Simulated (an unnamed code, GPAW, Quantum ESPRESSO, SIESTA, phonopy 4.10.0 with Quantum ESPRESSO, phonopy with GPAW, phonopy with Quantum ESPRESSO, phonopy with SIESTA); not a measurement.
# SrTa3 (Pm-3m): frozen phonons in the unit cell

Is this structure of SrTa3 (Pm-3m) stable at the zone centre, and do the programs agree?

Method: DFT PBEsol, scalar-relativistic, plane waves, PseudoDojo norm-conserving pseudopotentials (first level), in Quantum ESPRESSO 7.5.

The structure was built from a prototype and need not be the compound's stable phase.

### Step 1. Set-up

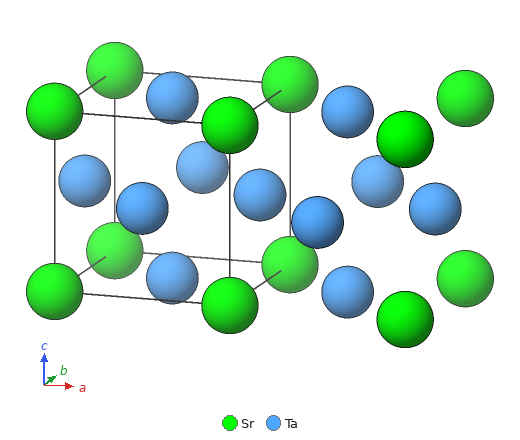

The cell as given, slightly off an axis (strontium green, tantalum blue). 2×1×1 cells are drawn. Some periodic images of atoms are drawn too.

### Step 2. A first look

A cheap run with smearing and empty bands tells whether the crystal has a gap, which sets the smearing width and the k meshes later on.

This step: DFT PBEsol, scalar-relativistic, plane waves, PAW; PAW set soft_1 (unnamed code).

Input file input.yaml:

```yaml
crystal:
  lattice:
    - [4.71229616, 0.0, 0.0]
    - [0.0, 4.71229616, 0.0]
    - [0.0, 0.0, 4.71229616]
  atoms:
    - { symbol: Sr, position: [0.0, 0.0, 0.0] }
    - { symbol: Ta, position: [0.0, 0.5, 0.5] }
    - { symbol: Ta, position: [0.5, 0.0, 0.5] }
    - { symbol: Ta, position: [0.5, 0.5, 0.0] }
kpoints:
  mp_grid: { grid: [4, 4, 4] }
hamiltonian:
  xc: pbesol
  pseudopotentials: { kind: paw, paw: { folder: soft_1 }, xc_functional: pbe }
scf:
  occupations: { method: gaussian, width: 0.1 }
output:
  forces: true
  stress: true
  eigenvalues: true
```

Started as:

```
> dft run input.yaml --threads 4 --pin off --max-ram 9216MiB --backend cpu --events-out ev --progress --plain --runs-dir out
```

Numbers of over 12 decimals in the logs are rounded to 6 here.

The program printed:

```text
Engine: dft, aarch64-unknown-linux-gnu
Pseudopotentials: kind: paw
Pseudopotential: Sr, paw, valence charge 10, recommended cutoff 420 eV (normal), soft_1/Sr.paw
Pseudopotential: Ta, paw, valence charge 13, recommended cutoff 420 eV (normal), soft_1/Ta.paw
Functional definition: PBEsol
  exchange = pbesol_x
  correlation = pbesol_c
Crystal: 4 atoms, lattice volume = 104.640 Å³
Basis set: ecut = 420 eV, 2103 PW (Γ), exchange–correlation on 64×64×64 points (8 copies of the dense FFT grid, shifted against one another)
Bands: 30, of which v1, the nominal top of the filled ones, is band 25 counted from 1 (24 counted from 0)
Symmetry: 48 space group operations
Space group: Pm-3m (ITA 221), of the structure as read, at distance tolerance 4.7e-5 Å
k-points: 10 of 64
Non-local potential: Sr, projectors of the file, l = 0: 3, l = 1: 2, l = 2: 2
Non-local potential: Ta, projectors of the file, l = 0: 3, l = 1: 2, l = 2: 2, l = 3: 1
[...]
Σ components = -32908.435423   (vs F -32908.435423, Δ=0.00e0)
--- Forces (eV/Å), atoms counted from 1 ---
  atom   1  Sr    -0.00000000    -0.00000000    -0.00000000
  atom   2  Ta     0.00000000     0.00000000     0.00000000
  atom   3  Ta    -0.00000000    -0.00000000     0.00000000
  atom   4  Ta    -0.00000000     0.00000000    -0.00000000
  max |Σ_I F_I| component: 3.60e-29 eV/Å
--- Stress (GPa, compression-positive) ---
      -17.162320       0.000000       0.000000
        0.000000     -17.162320       0.000000
        0.000000       0.000000     -17.162320
  P = ⅓ Tr σ = -17.1623 GPa (-171.623 kbar)
--- Band table (eV; the first three rows and the last of 10) ---
  k-point 0: bands = [... 21 lower, 10.0076, 10.0076, 12.7305, 12.7305, 12.7305, 14.1376, 14.1376, 14.1376, ... 1 higher]
  k-point 1: bands = [... 21 lower, 10.3662, 10.3662, 12.2686, 12.7203, 12.7364, 12.7364, 13.2216, 13.2216, ... 1 higher]
  k-point 2: bands = [... 21 lower, 11.3237, 11.3237, 11.4396, 11.4396, 11.6519, 12.3497, 12.7808, 12.8853, ... 1 higher]
  k-point 9: bands = [... 21 lower, 11.9520, 11.9520, 11.9520, 12.6252, 12.6252, 12.6252, 12.9191, 12.9191, ... 1 higher]
[key lines of the parts left out:]
SCF converged after 7 iterations
Free energy (F): -32908.435423 eV
Fermi energy:    11.825153 eV
```

Elapsed: 0.73 s, on 4 threads of Arm Neoverse V1, shared host; peak memory 0.36 GiB.

Numbers from this step:

- pressure: -17.16 GPa
- volume per atom: 26.16 Å³
- gap on the k-mesh: 0 eV

No gap opens on this mesh, so smearing is kept; the start stands at -17 GPa.

### Step 3. The level's own cell, Quantum ESPRESSO PBEsol

A level has its own equilibrium cell, which is sought here; levels that aren't relaxed below take the first one's cell. Plane waves with PseudoDojo NC potentials: the basis doesn't move with the atoms and converges with the cutoff.

This step: DFT PBEsol, scalar-relativistic, plane waves, PseudoDojo norm-conserving pseudopotentials (Quantum ESPRESSO 7.5).

Input file relax.py:

```python
import os
import numpy as np
from ase.io import read, write
from ase.calculators.espresso import Espresso, EspressoProfile
from ase.constraints import FixSymmetry
from ase.optimize import BFGS
from ase.filters import FrechetCellFilter

def calculator(label):
    return Espresso(profile=EspressoProfile(command='mpirun -n 4 pw.x -nk 4', pseudo_dir=os.path.abspath('pseudo')), directory=label,
                    pseudopotentials={'Sr': 'Sr.upf', 'Ta': 'Ta.upf'}, kpts=(10, 10, 10),
                    input_data=dict(ecutwfc=71.0, ecutrho=284.0, occupations='smearing', smearing='fd', degauss=0.00735, conv_thr=1e-10,
                                    mixing_beta=0.7, electron_maxstep=200, tprnfor=True, tstress=True, disk_io='none'))

atoms = read('POSCAR')
atoms.set_constraint(FixSymmetry(atoms, symprec=1e-3))
atoms.calc = calculator('relax')
opt = BFGS(FrechetCellFilter(atoms), trajectory='relax.traj')
if not opt.run(fmax=0.002, steps=80):
    raise RuntimeError('relaxation not converged')
print('cell', atoms.cell.cellpar().round(4), 'volume per atom', round(atoms.get_volume() / len(atoms), 4))
```

Input file POSCAR:

```
Sr Ta
 1.0000000000000000
     4.7122961600000002    0.0000000000000000    0.0000000000000000
     0.0000000000000000    4.7122961600000002    0.0000000000000000
     0.0000000000000000    0.0000000000000000    4.7122961600000002
 Sr  Ta 
   1   3
Direct
  0.0000000000000000  0.0000000000000000  0.0000000000000000
  0.0000000000000000  0.5000000000000000  0.5000000000000000
  0.5000000000000000  0.0000000000000000  0.5000000000000000
  0.5000000000000000  0.5000000000000000  0.0000000000000000
```

Started as:

```
> python relax.py
```

The program printed:

```text
[clock times left out]
Step          Energy          fmax
BFGS:    0    -6237.581095        2.734540
BFGS:    1    -6237.885053        2.452349
BFGS:    2    -6238.856322        0.699925
BFGS:    3    -6238.923547        0.151272
BFGS:    4    -6238.926674        0.006555
BFGS:    5    -6238.926678        0.000000
cell [ 4.366  4.366  4.366 90.    90.    90.   ] volume per atom 20.8057
```

Step by step:

| step | energy less that of the first step (eV) | volume (Å³) |
| --- | --- | --- |
| 1 | 0.0000 | 104.64 |
| 2 | -0.3040 | 101.62 |
| 3 | -1.2752 | 87.46 |
| 4 | -1.3425 | 82.38 |
| 5 | -1.3456 | 83.26 |
| 6 | -1.3456 | 83.22 |

| conventional cell, symmetrised | before | after | change |
| --- | --- | --- | --- |
| a (Å) | 4.712 | 4.366 | -7.3 % |
| b (Å) | 4.712 | 4.366 | -7.3 % |
| c (Å) | 4.712 | 4.366 | -7.3 % |
| volume (Å³/atom) | 26.16 | 20.81 | -20.5 % |

The relaxed structure:

```cif
data_structure
_symmetry_space_group_name_H-M 'P 1'
_symmetry_Int_Tables_number 1
_cell_length_a 4.3660
_cell_length_b 4.3660
_cell_length_c 4.3660
_cell_angle_alpha 90.000
_cell_angle_beta 90.000
_cell_angle_gamma 90.000
_cell_volume 83.22
loop_
_atom_site_label
_atom_site_type_symbol
_atom_site_fract_x
_atom_site_fract_y
_atom_site_fract_z
_atom_site_occupancy
Sr1 Sr 0.00000 0.00000 0.00000 1
Ta2 Ta 0.00000 0.50000 0.50000 1
Ta3 Ta 0.50000 0.00000 0.50000 1
Ta4 Ta 0.50000 0.50000 0.00000 1
```

Worked out from the results:

```yaml
volume_per_atom: 20.81 Å³
```

The cutoff is raised for this step, since the stress converges more slowly than the forces and a low one would shrink the cell.

### Step 4. Forces on displaced atoms, Quantum ESPRESSO PBEsol (own cell)

At the zone centre all cells move alike, so single atoms of the unit cell are moved, by 0.02 Å along the few directions that symmetry leaves unlike.

Input file forces.py:

```python
import os
import numpy as np
from ase.io import read, write
from ase.calculators.espresso import Espresso, EspressoProfile
from glob import glob

def calculator(label):
    return Espresso(profile=EspressoProfile(command='mpirun -n 4 pw.x -nk 4', pseudo_dir=os.path.abspath('pseudo')), directory=label,
                    pseudopotentials={'Sr': 'Sr.upf', 'Ta': 'Ta.upf'}, kpts=(10, 10, 10),
                    input_data=dict(ecutwfc=56.0, ecutrho=224.0, occupations='smearing', smearing='fd', degauss=0.00735, conv_thr=1e-10,
                                    mixing_beta=0.7, electron_maxstep=200, tprnfor=True, tstress=False, disk_io='none'))

forces = []
for name in sorted(glob('POSCAR-*')):
    atoms = read(name, format='vasp')
    atoms.calc = calculator(name.replace('POSCAR', 'disp'))
    forces.append(atoms.get_forces())
    print(name, 'energy', round(atoms.get_potential_energy(), 6), 'eV  largest force', round(float(abs(forces[-1]).max()), 5), 'eV/A', flush=True)
np.save('forces.npy', np.array(forces))
```

Input file POSCAR:

```
Sr Ta
 1.0000000000000000
     4.3659705999999980    0.0000000000000000    0.0000000000000000
     0.0000000000000000    4.3659705999999980    0.0000000000000000
     0.0000000000000000    0.0000000000000000    4.3659705999999980
 Sr  Ta 
   1   3
Direct
  0.0000000000000000  0.0000000000000000  0.0000000000000000
  0.0000000000000000  0.5000000000000000  0.5000000000000000
  0.5000000000000000  0.0000000000000000  0.5000000000000000
  0.5000000000000000  0.5000000000000000  0.0000000000000000
```

Input file displace.py:

```python
import phonopy
from phonopy.interface.calculator import read_crystal_structure, write_supercells_with_displacements

cell, info = read_crystal_structure('POSCAR', interface_mode='vasp')
ph = phonopy.Phonopy(cell, supercell_matrix=[1, 1, 1], primitive_matrix='P')
ph.generate_displacements(distance=0.02)
write_supercells_with_displacements('vasp', ph.supercell, ph.supercells_with_displacements)
ph.save('phonopy_disp.yaml')
print(len(ph.supercells_with_displacements), 'displaced supercells of', len(ph.supercell), 'atoms')
```

Started as:

```
> python displace.py
> python forces.py
```

The program printed:

```text
POSCAR-001 energy -6238.914206 eV  largest force 0.16736 eV/A
POSCAR-002 energy -6238.915576 eV  largest force 0.07133 eV/A
```

The largest force components lie between 0.071 and 0.17 eV/Å.

### Step 5. Force constants by phonopy, Quantum ESPRESSO PBEsol (own cell)

Forces over shifts give the constants, symmetry fills in the rest, and the drift of the forces is removed so that the acoustic modes vanish at Γ.

Input file phonons.py:

```python
import numpy as np
import phonopy

ph = phonopy.load('phonopy_disp.yaml', produce_fc=False, is_nac=False)
f = np.load('forces.npy')
ph.forces = f - f.mean(axis=1, keepdims=True)
ph.produce_force_constants()
ph.symmetrize_force_constants()
ph.run_qpoints([[0, 0, 0]])
print('THz', np.round(ph.qpoints.frequencies[0], 3))
ph.set_irreps([0, 0, 0], degeneracy_tolerance=0.05)
ph.show_irreps()
```

Started as:

```
> python phonons.py
```

The program printed:

```text
THz [-1.858 -1.858 -1.858 -0.     0.     0.     2.398  2.398  2.398  5.61
  5.61   5.61 ]

-------------------------------
  Irreducible representations
-------------------------------
q-point: [0. 0. 0.]
Point group: m-3m
Point group at q-point: m-3m

Original rotation matrices:

     1         2         3         4         5         6
 --------  --------  --------  --------  --------  --------
  1  0  0  -1  0  0   0 -1  0   0  1  0  -1  0  0   1  0  0
  0  1  0   0 -1  0   1  0  0  -1  0  0   0 -1  0   0  1  0
  0  0  1   0  0 -1   0  0  1   0  0 -1   0  0  1   0  0 -1

     7         8         9        10        11        12
 --------  --------  --------  --------  --------  --------
  0  1  0   0 -1  0   1  0  0  -1  0  0   0 -1  0   0  1  0
 -1  0  0   1  0  0   0 -1  0   0  1  0  -1  0  0   1  0  0
  0  0  1   0  0 -1   0  0 -1   0  0  1   0  0 -1   0  0  1

    13        14        15        16        17        18
 --------  --------  --------  --------  --------  --------
 -1  0  0   1  0  0   0  1  0   0 -1  0   0  0  1   0  0 -1
  0  1  0   0 -1  0   1  0  0  -1  0  0   1  0  0  -1  0  0
  0  0 -1   0  0  1   0  0 -1   0  0  1   0  1  0   0 -1  0

    19        20        21        22        23        24
 --------  --------  --------  --------  --------  --------
  0  0  1   0  0 -1   0  0  1   0  0 -1   0  0  1   0  0 -1
  0 -1  0   0  1  0  -1  0  0   1  0  0   0  1  0   0 -1  0
  1  0  0  -1  0  0   0 -1  0   0  1  0  -1  0  0   1  0  0

    25        26        27        28        29        30
 --------  --------  --------  --------  --------  --------
  0  0 -1   0  0  1   0  0 -1   0  0  1   0  0 -1   0  0  1
  1  0  0  -1  0  0   0 -1  0   0  1  0  -1  0  0   1  0  0
  0 -1  0   0  1  0  -1  0  0   1  0  0   0  1  0   0 -1  0

    31        32        33        34        35        36
 --------  --------  --------  --------  --------  --------
  0  0 -1   0  0  1   0  1  0   0 -1  0   1  0  0  -1  0  0
[...]
37        38        39        40        41        42
 --------  --------  --------  --------  --------  --------
[...]
43        44        45        46        47        48
 --------  --------  --------  --------  --------  --------
[...]
Transformation matrix:

 1.000  0.000  0.000
 0.000  1.000  0.000
 0.000  0.000  1.000

Rotation matrices after transformation matrix:

     E         i        C4        S4       C4^2       sgh
 --------  --------  --------  --------  --------  --------
[...]
C4        S4       C4^2       sgh       C2        sgd
 --------  --------  --------  --------  --------  --------
[...]
C4^2       sgh       C2        sgd       C3        S6
 --------  --------  --------  --------  --------  --------
[...]
C2        sgd       C3        S6        C4        S4
 --------  --------  --------  --------  --------  --------
[...]
C3        S6        C2        sgd       C3        S6
 --------  --------  --------  --------  --------  --------
[...]
C4        S4        C3        S6        C4        S4
 --------  --------  --------  --------  --------  --------
[...]
0  1  0   0 -1  0   0  0  1   0  0 -1   0  0  1   0  0 -1
  1  0  0  -1  0  0   1  0  0  -1  0  0   0 -1  0   0  1  0

    C3        S6        C2        sgd       C3        S6
 --------  --------  --------  --------  --------  --------
  0 -1  0   0  1  0  -1  0  0   1  0  0   0 -1  0   0  1  0
  0  0  1   0  0 -1   0  0  1   0  0 -1   0  0 -1   0  0  1
 -1  0  0   1  0  0   0  1  0   0 -1  0   1  0  0  -1  0  0

    C2        sgd       C3        S6        C4        S4
 --------  --------  --------  --------  --------  --------
 -1  0  0   1  0  0   0  1  0   0 -1  0   1  0  0  -1  0  0
  0  0 -1   0  0  1   0  0 -1   0  0  1   0  0 -1   0  0  1
  0 -1  0   0  1  0  -1  0  0   1  0  0   0  1  0   0 -1  0

Character table:

  1 (  -1.858): T1u
    ( 3,   0.0) ( 3, 180.0) ( 1,   0.0) ( 1, 180.0) ( 1, 180.0) ( 1,   0.0)
    ( 1,   0.0) ( 1, 180.0) ( 1, 180.0) ( 1,   0.0) ( 1, 180.0) ( 1,   0.0)
    ( 1, 180.0) ( 1,   0.0) ( 1, 180.0) ( 1,   0.0) ( 0,   0.0) ( 0,   0.0)
    ( 1, 180.0) ( 1,   0.0) ( 0,   0.0) ( 0,   0.0) ( 1,   0.0) ( 1, 180.0)
    ( 0,   0.0) ( 0,   0.0) ( 1, 180.0) ( 1,   0.0) ( 0,   0.0) ( 0,   0.0)
    ( 1,   0.0) ( 1, 180.0) ( 0,   0.0) ( 0,   0.0) ( 1,   0.0) ( 1, 180.0)
    ( 0,   0.0) ( 0,   0.0) ( 1, 180.0) ( 1,   0.0) ( 0,   0.0) ( 0,   0.0)
    ( 1, 180.0) ( 1,   0.0) ( 0,   0.0) ( 0,   0.0) ( 1,   0.0) ( 1, 180.0)

  4 (  -0.000): T1u
    ( 3,   0.0) ( 3, 180.0) ( 1,   0.0) ( 1, 180.0) ( 1, 180.0) ( 1,   0.0)
    ( 1,   0.0) ( 1, 180.0) ( 1, 180.0) ( 1,   0.0) ( 1, 180.0) ( 1,   0.0)
    ( 1, 180.0) ( 1,   0.0) ( 1, 180.0) ( 1,   0.0) ( 0,   0.0) ( 0,   0.0)
    ( 1, 180.0) ( 1,   0.0) ( 0,   0.0) ( 0,   0.0) ( 1,   0.0) ( 1, 180.0)
    ( 0,   0.0) ( 0,   0.0) ( 1, 180.0) ( 1,   0.0) ( 0,   0.0) ( 0,   0.0)
    ( 1,   0.0) ( 1, 180.0) ( 0,   0.0) ( 0,   0.0) ( 1,   0.0) ( 1, 180.0)
    ( 0,   0.0) ( 0,   0.0) ( 1, 180.0) ( 1,   0.0) ( 0,   0.0) ( 0,   0.0)
    ( 1, 180.0) ( 1,   0.0) ( 0,   0.0) ( 0,   0.0) ( 1,   0.0) ( 1, 180.0)

  7 (   2.398): T2u
[...]
10 (   5.610): T1u
    ( 3,   0.0) ( 3, 180.0) ( 1,   0.0) ( 1, 180.0) ( 1, 180.0) ( 1,   0.0)
    ( 1,   0.0) ( 1, 180.0) ( 1, 180.0) ( 1,   0.0) ( 1, 180.0) ( 1,   0.0)
    ( 1, 180.0) ( 1,   0.0) ( 1, 180.0) ( 1,   0.0) ( 0,   0.0) ( 0,   0.0)
    ( 1, 180.0) ( 1,   0.0) ( 0,   0.0) ( 0,   0.0) ( 1,   0.0) ( 1, 180.0)
    ( 0,   0.0) ( 0,   0.0) ( 1, 180.0) ( 1,   0.0) ( 0,   0.0) ( 0,   0.0)
    ( 1,   0.0) ( 1, 180.0) ( 0,   0.0) ( 0,   0.0) ( 1,   0.0) ( 1, 180.0)
    ( 0,   0.0) ( 0,   0.0) ( 1, 180.0) ( 1,   0.0) ( 0,   0.0) ( 0,   0.0)
    ( 1, 180.0) ( 1,   0.0) ( 0,   0.0) ( 0,   0.0) ( 1,   0.0) ( 1, 180.0)
```

Numbers from this step:

```
highest optical zone-centre mode (no LO-TO term) : 187.1 cm⁻¹
lowest optical zone-centre mode                  : -61.98 cm⁻¹
```

No LO-TO term; unit eigenvectors of the mass-weighted matrix. The modes at Γ (shares of kinetic energy by element, %) (negative means imaginary):

| mode | frequency (cm⁻¹) | symmetry | Sr % | Ta % |
| --- | --- | --- | --- | --- |
| 1 | -62.0 | T1u | 11 | 89 |
| 2 | -62.0 | T1u | 11 | 89 |
| 3 | -62.0 | T1u | 11 | 89 |
| 4 | 0.0 | T1u | 14 | 86 |
| 5 | 0.0 | T1u | 14 | 86 |
| 6 | 0.0 | T1u | 14 | 86 |
| 7 | 80.0 | T2u | 0 | 100 |
| 8 | 80.0 | T2u | 0 | 100 |
| 9 | 80.0 | T2u | 0 | 100 |
| 10 | 187.1 | T1u | 75 | 25 |
| 11 | 187.1 | T1u | 75 | 25 |
| 12 | 187.1 | T1u | 75 | 25 |

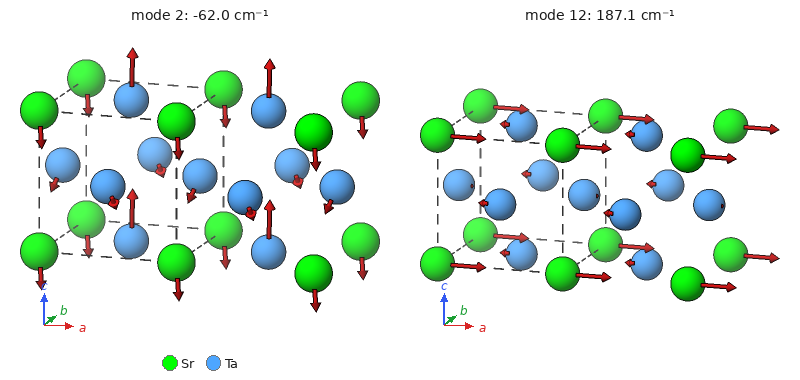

Displacement patterns of modes 2 and 12 at Γ; arrows are exaggerated. 2×1×1 cells are drawn. Some periodic images of atoms are drawn too.

The lowest optical mode at Γ is imaginary, 62i cm⁻¹.

### Step 6. The level's own cell, GPAW LDA

A level has its own equilibrium cell, which is sought here; levels that aren't relaxed below take the first one's cell. Plane waves don't move with the atoms and converge with the cutoff; the PAW setups add fixed atomic parts.

This step: DFT LDA, scalar-relativistic, plane waves, GPAW PAW setups (GPAW 26.7.0).

Input file relax.py:

```python
import os
import numpy as np
from ase.io import read, write
from gpaw import GPAW, PW, FermiDirac
from ase.constraints import FixSymmetry
from ase.optimize import BFGS
from ase.filters import FrechetCellFilter

def calculator(label):
    return GPAW(mode=PW(650), xc='LDA', kpts={'size': (10, 10, 10), 'gamma': True}, occupations=FermiDirac(0.1),
                convergence={'forces': 1e-4, 'density': 1e-7}, maxiter=200, txt=label + '.txt')

atoms = read('POSCAR')
atoms.set_constraint(FixSymmetry(atoms, symprec=1e-3))
atoms.calc = calculator('relax')
opt = BFGS(FrechetCellFilter(atoms), trajectory='relax.traj')
if not opt.run(fmax=0.002, steps=80):
    raise RuntimeError('relaxation not converged')
print('cell', atoms.cell.cellpar().round(4), 'volume per atom', round(atoms.get_volume() / len(atoms), 4))
```

POSCAR is that of step 4.

Started as:

```
> mpirun -n 4 gpaw python relax.py
```

The program printed:

```text
[clock times left out]
Step          Energy          fmax
BFGS:    0      -30.181273        0.405238
BFGS:    1      -30.187727        0.342363
BFGS:    2      -30.203415        0.008756
BFGS:    3      -30.203427        0.000183
cell [ 4.3263  4.3263  4.3263 90.     90.     90.    ] volume per atom 20.2435
cell [ 4.3263  4.3263  4.3263 90.     90.     90.    ] volume per atom 20.2435
cell [ 4.3263  4.3263  4.3263 90.     90.     90.    ] volume per atom 20.2435
cell [ 4.3263  4.3263  4.3263 90.     90.     90.    ] volume per atom 20.2435
```

Step by step:

| step | energy less that of the first step (eV) | volume (Å³) |
| --- | --- | --- |
| 1 | 0.0000 | 83.22 |
| 2 | -0.0065 | 82.86 |
| 3 | -0.0221 | 80.93 |
| 4 | -0.0222 | 80.97 |

| conventional cell, symmetrised | before | after | change |
| --- | --- | --- | --- |
| a (Å) | 4.366 | 4.326 | -0.9 % |
| b (Å) | 4.366 | 4.326 | -0.9 % |
| c (Å) | 4.366 | 4.326 | -0.9 % |
| volume (Å³/atom) | 20.81 | 20.24 | -2.7 % |

Final coordinates:

```
CELL_PARAMETERS angstrom
4.32629 0.00000 0.00000
0.00000 4.32629 0.00000
0.00000 0.00000 4.32629
ATOMIC_POSITIONS crystal
Sr 0.00000 0.00000 0.00000
Ta 0.00000 0.50000 0.50000
Ta 0.50000 0.00000 0.50000
Ta 0.50000 0.50000 0.00000
```

Worked out from the results:

```
volume per atom : 20.24 Å³
```

Its volume is 2.7 % below that of the first level. The cutoff is raised for this step, since the stress converges more slowly than the forces and a low one would shrink the cell.

(Continued in part 2 of 2.)

[Host names and launcher messages were left out of these logs when they were recorded.]

[Logs are printed without paths, hosts, clocks, repeated set-up lines and the standing remarks that a program may print on its own settings, such as how far it seeks lower states.]

[Hosts, paths, dates, database ids (printed as entryN), source tags and the programs' standing remarks are cut or masked in the printed files.]
